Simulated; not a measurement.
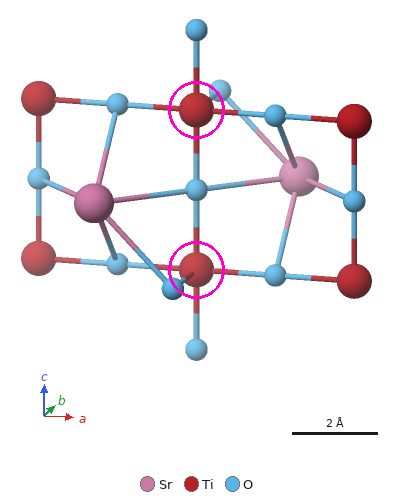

Perfect SrTiO₃. Style: ball-and-stick. Shown: the atoms within 4.6 Å of one point, in a slice 3.4 Å thick across the line of sight, slightly off an axis.

These are results of an electronic-structure code, DFT, PBEsol, PAW, plane waves, not measurements. Set-up: plane-wave cutoff 420 eV; k-point mesh 1 × 1 × 1; mesh shifted by (0.25, 0.25, 0.25); no spin polarisation. Fermi-Dirac smearing of 0.01 eV. The axes drawn are those of the host's conventional cell.

A titanium atom is replaced by calcium and a titanium atom is taken out (a vacancy), the two sites 3.9 Å apart at the ringed places, in charge state 0. The supercell has 40 sites, and the atoms are relaxed at the host's cell.

Q: How do the neighbours respond?

A: In the host the Ti atom has 6 O at 1.95 Å; the Ca atom ends with 5 O at 2.11 to 2.23 Å. Around the empty Ti site the host had 6 O at 1.95 Å; after relaxation the nearest atoms are 2 O at 1.28 to 1.49 Å. Of the host's atoms, an oxygen atom moves furthest from its site, by 1.58 Å. The Ca atom itself moves about 0.40 Å from where it was put, the exact value depending on how a shift of the host is counted.

The relaxed defect, seen from the same direction:

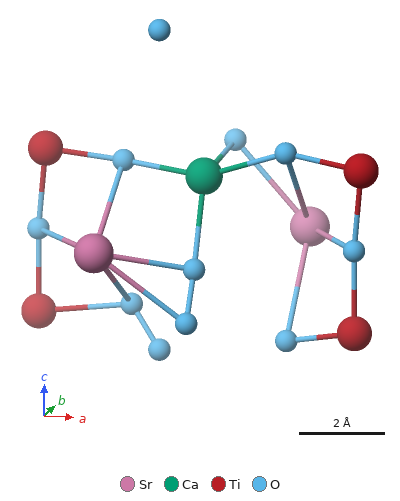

Limits of the set-up: the periodic images lie only 7.8 Å apart, so the values are limited by the cell's size.

Run time: the PBEsol relaxation behind this (39 atoms in its input) needed 1.8 min on one NVIDIA H100 GPU, with 4 threads of AMD EPYC 7R13. The command was `dft run in.yaml --threads 4 --pin off --max-ram 61750MiB --runs-dir r --events-out ev --progress --plain --backend cuda --devices 0, --max-vram 37GiB`. The machine was shared with other jobs. The program was a development build.
